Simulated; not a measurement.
**Run report: RaF2, geometry relaxation (part 1 of 2)**

RaF2 (P-3m1, 3 atoms in the cell), computed with DFT r2SCAN, scalar-relativistic, plane waves, PAW, no spin polarisation.

The structure was built on a prototype by a generator; it need not be a known phase. Figures and captions count atoms from 1; the log counts them from 0 in places.

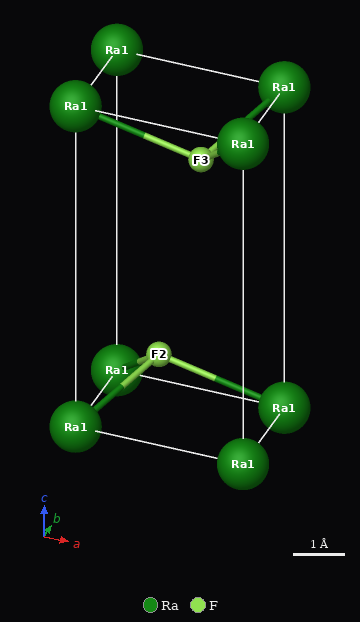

The structure as given in the input (ball-and-stick view of the cell of the calculation, seen slightly off an axis; atoms are numbered from 1 in the order of the input). Near neighbours in the crystal (not all of them lie inside the picture): Ra has 6 F at 2.68 Å; F has 3 Ra at 2.68 Å.

**Input**
```yaml
crystal:
  lattice:
    - [4.341700708, 0.0, 0.0]
    - [-2.170850354, 3.7600231087, 0.0]
    - [0.0, 0.0, 6.5153932663]
  atoms:
    - { symbol: Ra, position: [0.0, 0.0, 0.0] }
    - { symbol: F, position: [0.3333333333, 0.6666666667, 0.147111823] }
    - { symbol: F, position: [0.6666666667, 0.3333333333, 0.852888177] }
basis:
  ecutwfc: 600
  ecutrho_ratio: 5
kpoints:
  mp_grid: { grid: [6, 6, 4] }
hamiltonian:
  xc: r2scan
scf:
  occupations: { method: gaussian, width: 0.02 }
output:
  forces: true
  stress: true
  eigenvalues: true
relax:
  adjacent_minimum: "off"
  f_tol: 0.005
  max_steps: 40
  cell: { stress_tol: 0.05, fix: [volume] }
```

Run as:
```bash
dft run input.yaml --threads 2 --pin off --max-ram 5632MiB --backend cpu --events-out ev --progress --plain --runs-dir out
```

**Log**
```
Engine: dft, aarch64-unknown-linux-gnu
Pseudopotentials: kind: paw
Pseudopotential: Ra, paw, valence charge 20, recommended cutoff 540 eV (normal), Ra.paw
Pseudopotential: F, paw, valence charge 7, recommended cutoff 500 eV (meta_gga), F.paw
Functional definition: r2SCAN
  parameter k0 = 0.174
  parameter k1 = 0.065
  parameter a1 = 4.9479
  exchange = r2scan_x(k0 = k0, k1 = k1, a1 = a1)
  correlation = r2scan_c
Crystal: 3 atoms, lattice volume = 106.363 Å³
Basis set: ecut = 600 eV, 3549 PW (Γ), exchange–correlation on 160×160×240 points (64 copies of the dense FFT grid, shifted against one another)
Bands: 21, of which v1, the nominal top of the filled ones, is band 17 counted from 1 (16 counted from 0)
Symmetry: 12 space group operations
Space group: P-3m1 (ITA 164), of the structure as read, at distance tolerance 4.7e-5 Å
k-points: 24 of 144
Non-local potential: Ra, projectors of the file, l = 0: 3, l = 1: 3, l = 2: 3, l = 3: 3
Non-local potential: F, projectors of the file, l = 0: 2, l = 1: 2, l = 2: 1
PAW form: soft (Blöchl's): semilocal exchange-correlation on the pseudo side does not see the compensation charge
PAW frozen core: Ra, regenerated for the run's functional (the file was generated under x = pbe(κ = 0.804, μ = 0.2195149727645171), c = pbe(β = 0.06672455060314922))
PAW frozen core: F, regenerated for the run's functional (the file was generated under x = pbe(κ = 0.804, μ = 0.2195149727645171), c = pbe(β = 0.06672455060314922))
PAW one-centre angular grid: Ra, 590 points (default); XC on its mesh's 661 points in the sphere
PAW one-centre angular grid: F, 302 points (default); XC on 160 Gauss nodes
Initial density: superposition of atomic densities (chi_scale 0.1, normalization cell, long waves kept (reshape's long-wave potential 0.06 eV rms))
Initial wavefunctions: pseudopotential atomic-orbital guess
Functional: x = r2scan, c = r2scan; τ floored in thin density (d = 2e-4 eV/Å³)
SCF iter   1: F=—  HF=-16999.283356 eV  |F-HF|=—  |Δ(HF+E_count)|=         —  Δρ=1.46e-1  dr2=2.27e1  dr2_τ=3.00e-1  ethr=3.10e-3  ⟨swp⟩=12.3  Hψ=3916  notcnv=0
preconditioner: auto → Resta (q_TF=auto, 2.256 Å⁻¹)  ε∞=2.6  [insulator: Δε(μ)=3.429 eV  Ē_g=13.421 eV  σ=0.020 eV  W_gap=1.00  n_scr=22 (ndim 8)  ℏωp=16.9 eV  f_vac=0.342  D(μ)=0.00/eV (n_scr^D=0)  ε∞_Penn≈2.6]
SCF iter   2: F=—  HF=-16993.633712 eV  |F-HF|=—  |Δ(HF+E_count)|=    5.65e0  Δρ=6.32e-2  dr2=3.38e0  dr2_τ=5.17e-1  ethr=3.10e-3  ⟨swp⟩=5.7  Hψ=1684  notcnv=0  defer=1
SCF iter   3: F=—  HF=-16992.792833 eV  |F-HF|=—  |Δ(HF+E_count)|=   8.41e-1  Δρ=1.58e-2  dr2=7.06e-1  dr2_τ=5.88e-3  ethr=3.10e-3  ⟨swp⟩=3.7  Hψ=997  notcnv=0  defer=1
SCF iter   4: F=—  HF=-16992.633146 eV  |F-HF|=—  |Δ(HF+E_count)|=   1.60e-1  Δρ=6.22e-3  dr2=6.29e-2  dr2_τ=2.86e-3  ethr=2.08e-3  ⟨swp⟩=4.8  Hψ=1251  notcnv=0  defer=2
SCF iter   5: F=—  HF=-16992.648484 eV  |F-HF|=—  |Δ(HF+E_count)|=   1.53e-2  Δρ=1.33e-3  dr2=3.34e-3  dr2_τ=1.51e-4  ethr=1.85e-4  ⟨swp⟩=4.6  Hψ=1045  notcnv=0
SCF iter   6: F=—  HF=-16992.653515 eV  |F-HF|=—  |Δ(HF+E_count)|=   5.03e-3  Δρ=4.26e-4  dr2=2.44e-4  dr2_τ=7.12e-6  ethr=9.83e-6  ⟨swp⟩=5.0  Hψ=1225  notcnv=0
SCF iter   7: F=—  HF=-16992.653977 eV  |F-HF|=—  |Δ(HF+E_count)|=   4.62e-4  Δρ=5.93e-5  dr2=3.76e-6  dr2_τ=2.11e-7  ethr=7.17e-7  ⟨swp⟩=4.2  Hψ=952  notcnv=0
SCF iter   8: F=—  HF=-16992.654103 eV  |F-HF|=—  |Δ(HF+E_count)|=   1.26e-4  Δρ=1.90e-5  dr2=4.16e-7  dr2_τ=3.05e-8  ethr=1.11e-8  ⟨swp⟩=2.0  Hψ=849  notcnv=0
SCF iter   9: F=-16992.654103 eV  HF=-16992.654103 eV  |F-HF|=1.82e-8  |Δ(HF+E_count)|=   3.42e-7  Δρ=4.51e-6  dr2=3.18e-8  dr2_τ=9.11e-10  ethr=2.94e-10  ⟨swp⟩=10.5  Hψ=3558  notcnv=0
SCF 1 converged in 9 iterations: F = -16992.654103 eV  dr2 = 3.18e-8
  greatest PAW one-centre occupation: 0.994 electrons in one spin orbital (limit 2), on the Ra atom at site 0 (counted from 0), in its partial waves of l = 2
relax step   1: F+E_penalty+E_count = -16992.65410336 eV  Δ(F+E_penalty+E_count) = +0.000e0 eV  max|allowed force component| = 1.427e-2 eV/Å  Δτ_max = 0.0000 Å  P = +0.097 GPa  Ω = 106.363 Å³  fix = [volume]  reactions: volume +0.097 GPa  (9 SCF iters, dr2 threshold 1.00e-7 eV, accepted)
Basis set: ecut = 600 eV, 3535 PW (Γ), exchange–correlation on 160×160×240 points (64 copies of the dense FFT grid, shifted against one another)
Initial density: handed on by an earlier stage of this run
Initial wavefunctions: those handed on with the density
iter 1 solved again at ethr=1.17e-5 eV; its pass at ethr=3.10e-3 eV (dr2=3.97e-3 eV) is discarded
SCF iter   1: F=—  HF=-16992.649919 eV  |F-HF|=—  |Δ(HF+E_count)|=         —  Δρ=2.85e-3  dr2=3.82e-3  dr2_τ=5.06e-2  ethr=1.17e-5  ⟨swp⟩=2.6  Hψ=3233  notcnv=0
preconditioner: auto → Resta (q_TF=auto, 2.256 Å⁻¹)  ε∞=2.3  [insulator: Δε(μ)=6.075 eV  Ē_g=15.072 eV  σ=0.020 eV  W_gap=1.00  n_scr=22 (ndim 8)  ℏωp=16.9 eV  f_vac=0.457  D(μ)=0.00/eV (n_scr^D=0)  ε∞_Penn≈2.3]
SCF iter   2: F=—  HF=-16992.653400 eV  |F-HF|=—  |Δ(HF+E_count)|=   3.48e-3  Δρ=9.73e-4  dr2=3.87e-4  dr2_τ=7.13e-5  ethr=1.12e-5  ⟨swp⟩=3.9  Hψ=998  notcnv=0
SCF iter   3: F=—  HF=-16992.653365 eV  |F-HF|=—  |Δ(HF+E_count)|=   3.49e-5  Δρ=3.62e-4  dr2=6.35e-5  dr2_τ=1.08e-5  ethr=1.14e-6  ⟨swp⟩=2.0  Hψ=849  notcnv=0
SCF iter   4: F=—  HF=-16992.653361 eV  |F-HF|=—  |Δ(HF+E_count)|=   4.01e-6  Δρ=1.45e-4  dr2=4.21e-6  dr2_τ=1.55e-6  ethr=1.87e-7  ⟨swp⟩=2.0  Hψ=768  notcnv=0
SCF iter   5: F=—  HF=-16992.653459 eV  |F-HF|=—  |Δ(HF+E_count)|=   9.87e-5  Δρ=4.42e-5  dr2=1.34e-6  dr2_τ=1.31e-7  ethr=1.24e-8  ⟨swp⟩=2.0  Hψ=768  notcnv=0
SCF iter   6: F=—  HF=-16992.653459 eV  |F-HF|=—  |Δ(HF+E_count)|=   2.46e-7  Δρ=1.14e-5  dr2=1.01e-7  dr2_τ=5.45e-9  ethr=3.95e-9  ⟨swp⟩=2.0  Hψ=648  notcnv=0
SCF iter   7: F=-16992.653459 eV  HF=-16992.653459 eV  |F-HF|=2.20e-9  |Δ(HF+E_count)|=   8.93e-9  Δρ=9.02e-7  dr2=1.16e-9  dr2_τ=6.46e-11  ethr=4.67e-11  ⟨swp⟩=6.6  Hψ=2585  notcnv=0
SCF 2 converged in 7 iterations: F = -16992.653459 eV  dr2 = 1.16e-9
relax step   2: F+E_penalty+E_count = -16992.65345905 eV  Δ(F+E_penalty+E_count) = +6.443e-4 eV  max|allowed force component| = 4.764e-2 eV/Å  Δτ_max = 0.0207 Å  P = -0.191 GPa  Ω = 106.363 Å³  energy of the carried Pulay correction = +1.114e-17 eV  fix = [volume]  (7 SCF iters, dr2 threshold 1.59e-8 eV, rejected (line search))
Basis set: ecut = 600 eV, 3547 PW (Γ), exchange–correlation on 160×160×240 points (64 copies of the dense FFT grid, shifted against one another)
iter 1 solved again at ethr=7.48e-6 eV; its pass at ethr=3.10e-3 eV (dr2=2.54e-3 eV) is discarded
SCF iter   1: F=—  HF=-16992.646132 eV  |F-HF|=—  |Δ(HF+E_count)|=         —  Δρ=2.30e-3  dr2=2.41e-3  dr2_τ=3.03e-2  ethr=7.48e-6  ⟨swp⟩=1.8  Hψ=2943  notcnv=0
preconditioner: auto → Resta (q_TF=auto, 2.256 Å⁻¹)  ε∞=2.3  [insulator: Δε(μ)=5.894 eV  Ē_g=14.999 eV  σ=0.020 eV  W_gap=1.00  n_scr=22 (ndim 8)  ℏωp=16.9 eV  f_vac=0.458  D(μ)=0.00/eV (n_scr^D=0)  ε∞_Penn≈2.3  vacuum switching on, ρ_ref=1.6e-2 e/Å³]
SCF iter   2: F=—  HF=-16992.654162 eV  |F-HF|=—  |Δ(HF+E_count)|=   8.03e-3  Δρ=6.98e-4  dr2=1.96e-4  dr2_τ=3.57e-5  ethr=7.09e-6  ⟨swp⟩=3.0  Hψ=941  notcnv=0
SCF iter   3: F=—  HF=-16992.654137 eV  |F-HF|=—  |Δ(HF+E_count)|=   2.44e-5  Δρ=2.20e-4  dr2=1.70e-5  dr2_τ=3.98e-6  ethr=5.75e-7  ⟨swp⟩=2.0  Hψ=818  notcnv=0
SCF iter   4: F=—  HF=-16992.654140 eV  |F-HF|=—  |Δ(HF+E_count)|=   2.98e-6  Δρ=8.65e-5  dr2=1.66e-6  dr2_τ=6.38e-7  ethr=4.99e-8  ⟨swp⟩=2.0  Hψ=768  notcnv=0
SCF iter   5: F=—  HF=-16992.654242 eV  |F-HF|=—  |Δ(HF+E_count)|=   1.02e-4  Δρ=1.85e-5  dr2=1.96e-7  dr2_τ=1.70e-8  ethr=4.89e-9  ⟨swp⟩=2.0  Hψ=768  notcnv=0
SCF iter   6: F=—  HF=-16992.654242 eV  |F-HF|=—  |Δ(HF+E_count)|=   1.47e-8  Δρ=1.88e-6  dr2=3.61e-9  dr2_τ=4.37e-10  ethr=5.75e-10  ⟨swp⟩=2.0  Hψ=746  notcnv=0
SCF iter   7: F=—  HF=-16992.654242 eV  |F-HF|=—  |Δ(HF+E_count)|=   3.55e-9  Δρ=7.58e-7  dr2=3.11e-10  dr2_τ=1.25e-11  ethr=1.06e-11  ⟨swp⟩=2.0  Hψ=774  notcnv=0
SCF iter   8: F=—  HF=-16992.654242 eV  |F-HF|=—  |Δ(HF+E_count)|=  1.20e-10  Δρ=3.13e-7  dr2=4.13e-11  dr2_τ=3.11e-12  ethr=1.00e-12  ⟨swp⟩=7.1  Hψ=2654  notcnv=0
SCF iter   9: F=-16992.654242 eV  HF=-16992.654242 eV  |F-HF|=7.28e-12  |Δ(HF+E_count)|=  7.28e-12  Δρ=1.36e-7  dr2=8.05e-12  dr2_τ=7.17e-13  ethr=1.00e-12  ⟨swp⟩=5.8  Hψ=2113  notcnv=0
the search or the solves at the SCF's close seem to have found levels that the self-consistency loop had missed (the run counts 1). By its estimate they hold under 1e-12 electrons; where the run keeps them, the occupations were computed again with them
SCF 3 converged in 9 iterations: F = -16992.654242 eV  dr2 = 8.05e-12
relax step   3: F+E_penalty+E_count = -16992.65424205 eV  Δ(F+E_penalty+E_count) = -1.387e-4 eV  max|allowed force component| = 1.208e-3 eV/Å  Δτ_max = 0.0046 Å  P = -0.001 GPa  Ω = 106.363 Å³  energy of the carried Pulay correction = -5.569e-18 eV  fix = [volume]  reactions: volume -0.001 GPa  (9 SCF iters, accepted)
Initial wavefunctions: pseudopotential atomic-orbital guess (no wavefunctions were taken with the density)
iter 1 solved again at ethr=3.22e-7 eV; its pass at ethr=3.10e-3 eV (dr2=1.10e-4 eV) is discarded
SCF iter   1: F=—  HF=-16992.654173 eV  |F-HF|=—  |Δ(HF+E_count)|=         —  Δρ=9.71e-6  dr2=7.38e-9  dr2_τ=2.27e-8  ethr=3.22e-7  ⟨swp⟩=3.3  Hψ=4567  notcnv=0
eigensolver tolerance schedule: the retry pair's looser diagonalisation over-reported the residual by 14844.61 of it (diagonalisation noise at an unbounded share of the residual, at the tolerance the schedule requests for it); recorded, not acted on — ethr = c·dr2/N_el stays at c = 1.0e-1
preconditioner: auto → Resta (q_TF=auto, 2.256 Å⁻¹)  ε∞=2.3  [insulator: Δε(μ)=5.941 eV  Ē_g=15.025 eV  σ=0.020 eV  W_gap=1.00  n_scr=22 (ndim 8)  ℏωp=16.9 eV  f_vac=0.458  D(μ)=0.00/eV (n_scr^D=0)  ε∞_Penn≈2.3  vacuum switching on, ρ_ref=1.6e-2 e/Å³]
SCF iter   2: F=—  HF=-16992.654254 eV  |F-HF|=—  |Δ(HF+E_count)|=   8.09e-5  Δρ=5.59e-6  dr2=6.27e-9  dr2_τ=1.32e-8  ethr=2.17e-11  ⟨swp⟩=4.2  Hψ=1582  notcnv=0
SCF iter   3: F=—  HF=-16992.654249 eV  |F-HF|=—  |Δ(HF+E_count)|=   5.32e-6  Δρ=3.86e-6  dr2=1.07e-9  dr2_τ=7.76e-9  ethr=1.85e-11  ⟨swp⟩=2.2  Hψ=734  notcnv=0
SCF iter   4: F=—  HF=-16992.654240 eV  |F-HF|=—  |Δ(HF+E_count)|=   9.21e-6  Δρ=7.85e-7  dr2=3.81e-10  dr2_τ=6.71e-11  ethr=3.15e-12  ⟨swp⟩=3.0  Hψ=983  notcnv=0
SCF iter   5: F=—  HF=-16992.654240 eV  |F-HF|=—  |Δ(HF+E_count)|=   2.67e-8  Δρ=3.08e-7  dr2=6.43e-11  dr2_τ=5.77e-12  ethr=1.12e-12  ⟨swp⟩=2.0  Hψ=689  notcnv=0
SCF iter   6: F=-16992.654240 eV  HF=-16992.654240 eV  |F-HF|=2.91e-11  |Δ(HF+E_count)|=   1.56e-9  Δρ=4.78e-8  dr2=1.50e-12  dr2_τ=9.67e-14  ethr=1.00e-12  ⟨swp⟩=7.2  Hψ=2600  notcnv=0
SCF 4 converged in 6 iterations: F = -16992.654240 eV  dr2 = 1.50e-12
relax step   4: F+E_penalty+E_count = -16992.65423956 eV  Δ(F+E_penalty+E_count) = +2.494e-6 eV  max|allowed force component| = 1.212e-3 eV/Å  Δτ_max = 0.0000 Å  P = -0.001 GPa  Ω = 106.363 Å³  fix = [volume]  reactions: volume -0.001 GPa  stress off target by 2.82e-2 GPa on what of the cell is left free  SCF on the basis re-selected at this cell (its energy is not comparable with the rows above)  (6 SCF iters)
```

The r2SCAN fixed-volume relaxation behind this (3 atoms in its input) took 22 s of wall time on 2 threads of Arm Neoverse V2, with a peak memory of 0.98 GiB. The host was shared, so the time is rough. The program was a development build.
